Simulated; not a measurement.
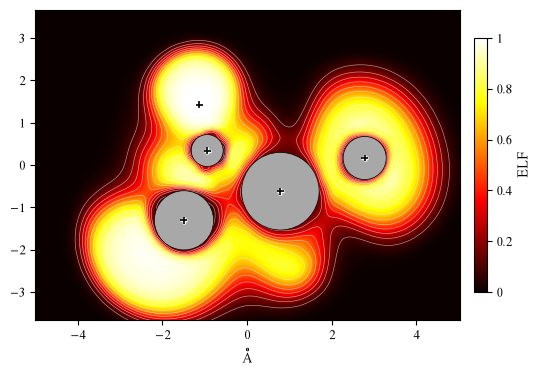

The ELF on a plane through atoms (crosses mark nuclei in the plane; grey discs cover the cores).

The calculation used an electronic-structure code, isolated molecule in a Gaussian basis; Kohn-Sham density functional theory, functional PBE0.

Candidates:
A. CHClGaSi (SMILES [Cl][Ga]1[CH]=[Si]1) (doublet)
B. CH₆GeO₃ (SMILES [CH3][Ge]([OH])([OH])[OH])
C. CH₂BrClFGa (SMILES [F][Ga]([Cl])[CH2]Br)

Question: Which candidate gave the map?

Answer: Candidate A: CHClGaSi on the molecular plane, which holds C, Cl, Ga, Si and H. C–Si (1.74 Å): the ELF peaks at about 0.90 between the atoms: localised, covalent bonding. C–Ga (1.98 Å): the ELF peaks at about 0.80 in the valence shell of C, 0.6 Å from its nucleus, and is about 0.40 at the midpoint.

Cost: 3 timed runs behind this (inputs of 5 to 11 atoms) took 3.9 to 12 s of wall time each, on 1 to 2 threads of Intel Xeon 6975P-C (Granite Rapids). The hosts were shared with other jobs. The program was a development build.
